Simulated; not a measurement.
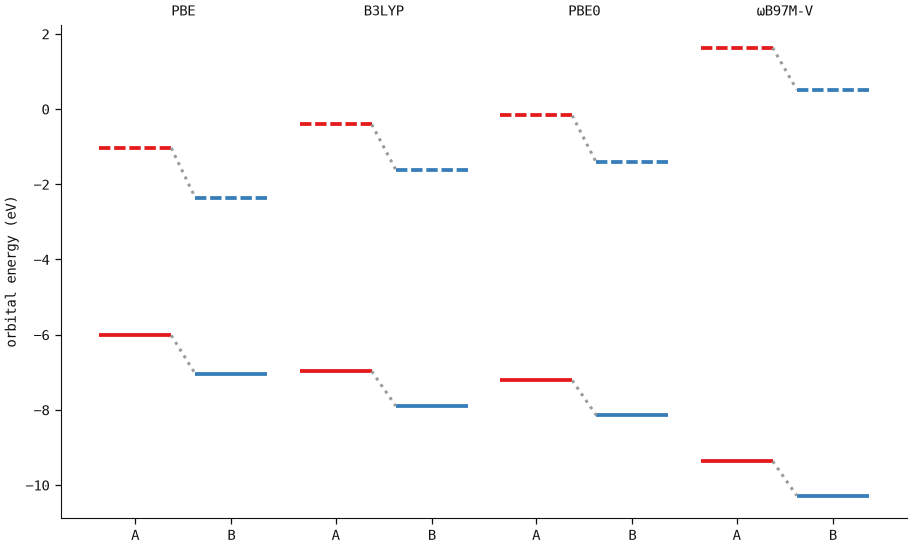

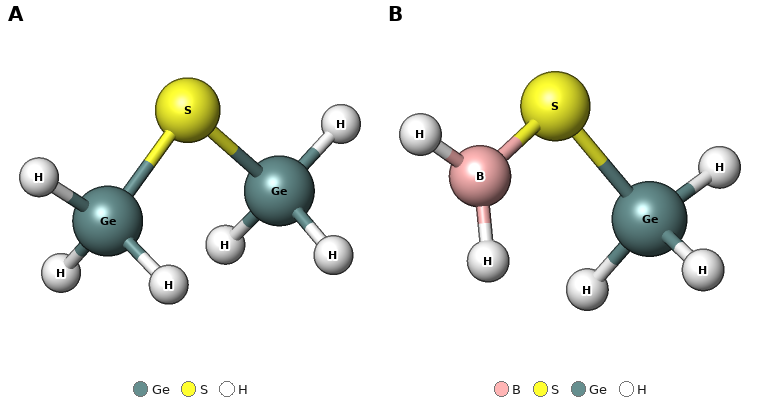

One change: A, Ge₂H₆S (SMILES [GeH3][S][GeH3]), becomes B, BGeH₅S (SMILES B[S][GeH3]). GeH₃ on S is replaced by BH₂. HOMO (solid) and LUMO (dashed) computed in def2-TZVPP at PBE0-D4/def2-TZVP geometries, both minima by their frequencies, gas phase. Empty levels above zero depend strongly on the basis.

What does the change do to HOMO and LUMO?

PBE: the HOMO falls by 1.02 eV, the LUMO falls by 1.32 eV, and the separation goes from 4.98 to 4.68 eV. B3LYP: the HOMO falls by 0.92 eV, the LUMO falls by 1.20 eV, and the separation goes from 6.56 to 6.29 eV. PBE0: the HOMO falls by 0.93 eV, the LUMO falls by 1.25 eV, and the separation goes from 7.04 to 6.72 eV. ωB97M-V: the HOMO falls by 0.91 eV, the LUMO falls by 1.12 eV, and the separation goes from 11.00 to 10.80 eV.

Do the functionals agree on the effect?

They agree on the direction for both levels; the HOMO shift lies between −1.02 and −0.91 eV and the LUMO shift between −1.32 and −1.12 eV, while the separations themselves differ by up to 6.1 eV between functionals.
